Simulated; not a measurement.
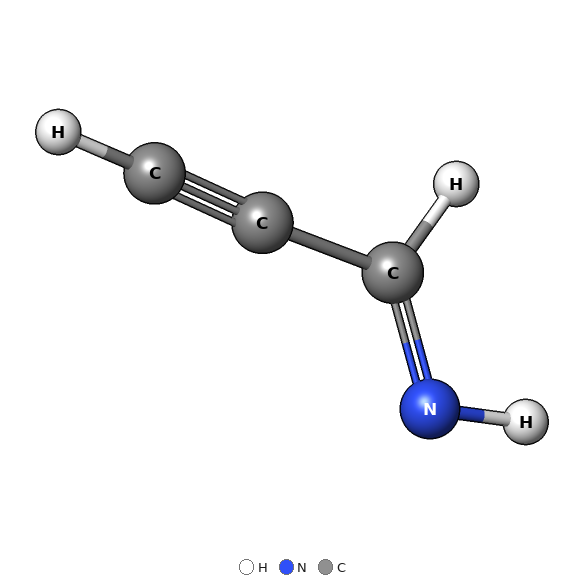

The structure as it stands in the input.

Input:

```yaml
crystal:
  periodic: [false, false, false]
  atoms:
    - {symbol: H, position_ang: [0.839199, -2.013875, 1.206978]}
    - {symbol: N, position_ang: [0.098525, -1.525721, 0.704672]}
    - {symbol: C, position_ang: [0.497713, -0.372679, 0.357088]}
    - {symbol: C, position_ang: [-0.343545, 0.528416, -0.364900]}
    - {symbol: C, position_ang: [-0.996520, 1.333969, -0.971587]}
    - {symbol: H, position_ang: [1.498125, 0.017465, 0.577413]}
    - {symbol: H, position_ang: [-1.593497, 2.032426, -1.509673]}
basis:
  gaussian: {orbitals: "6-31G*"}
hamiltonian: {xc: {name: PBE}, dispersion: d4}
md: {timestep: 1 fs, n_steps: 20, ensemble: nvt_nose_hoover, temperature: 500, initial_velocities: maxwell_boltzmann, seed: 602}
```

It was started with:

```sh
dft run in.yaml --threads 4 --pin off --events-out ev --progress --plain --max-ram 10444MiB
```

Output (its end):

```
mean field -4640.80626461 eV, -170.5464845728 hartree, gradient 2.5e-5 eV, S^2 0.000000; 1 other end points of the search recorded, 0 dependent functions left out
the calculation of the forces begins
reference -4640.80628629 eV, -170.5464853697 hartree; 14, 14 occupied and 52, 52 virtual orbitals, 797 factors
md step    20: t =    20.00 fs  T =   281.1 K  F+E_penalty+E_count = -4640.90777001 eV  E_kin = 0.181646 eV  conserved = -4640.72892805 eV  (28 SCF iters, 3 dispersion substeps)
Total energy: -4640.90779169 eV, -170.5502156244 hartree
Atom 0 at     0.941304    -2.034592     1.113692 Å, force     0.300104    -0.238312     0.498245 eV/Å
Atom 1 at     0.122129    -1.557619     0.736202 Å, force    -0.400343    -0.433513    -0.458967 eV/Å
Atom 2 at     0.481151    -0.398133     0.346715 Å, force     1.582574     2.535532     0.184875 eV/Å
Atom 3 at    -0.387717     0.537886    -0.346580 Å, force     0.633580    -0.950470     0.528322 eV/Å
Atom 4 at    -0.971020     1.382349    -1.001568 Å, force    -0.851274     0.505150    -0.559607 eV/Å
Atom 5 at     1.546718     0.127858     0.573839 Å, force    -1.739276    -1.216151    -0.528249 eV/Å
Atom 6 at    -1.652347     1.999967    -1.588416 Å, force     0.474636    -0.202238     0.335382 eV/Å
Dipole moment:     0.262663     0.220922    -0.039579 e Å
```

The run converged.

Cost: a run of the calculation behind this (7 atoms in its input) needed 9.5 s on 4 threads of Arm Neoverse V1. The host was shared, and the program was a development build.
